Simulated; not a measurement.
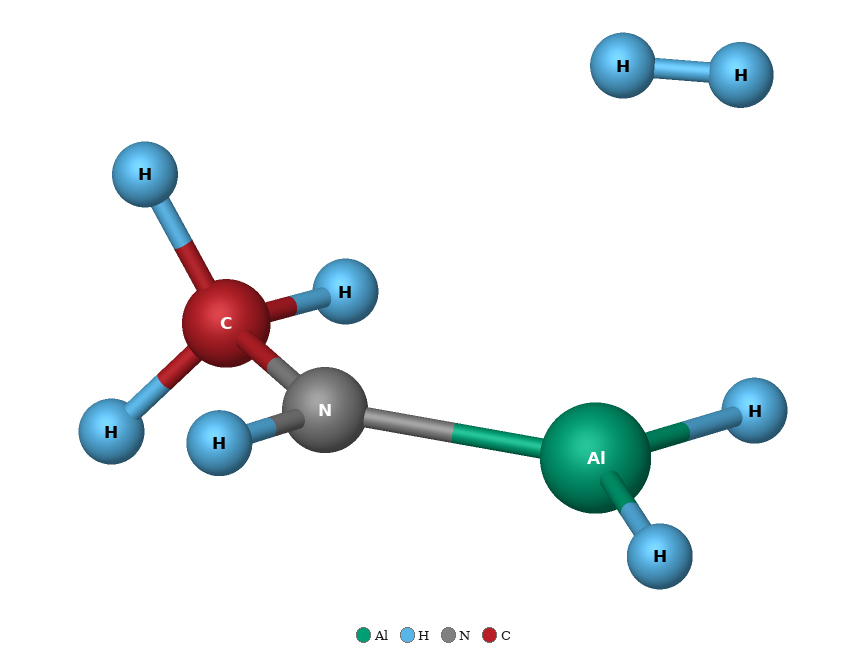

Sticks follow a distance rule. Harmonic vibrations computed with RKS PBE0-D4/def2-TZVP at a stationary point of the same level.

> Minimum or transition state?

A minimum: no imaginary frequency, and the lowest mode lies at 62 cm⁻¹.

> List the wavenumbers.

27 modes: 62, 92, 147, 150, 176, 217, 325, 406, 536, 556, 609, 709, 782, 1083, 1142, 1157, 1397, 1458, 1486, 1515, 1928, 1934, 3004, 3048, 3101, 3603, 4355 cm⁻¹.

The PBE0-D4/def2-TZVP vibrational analysis behind this (11 atoms in its input) took 72 s on 2 threads of Intel Xeon 6975P-C. The host was shared, so the time is rough. The program was a development build.
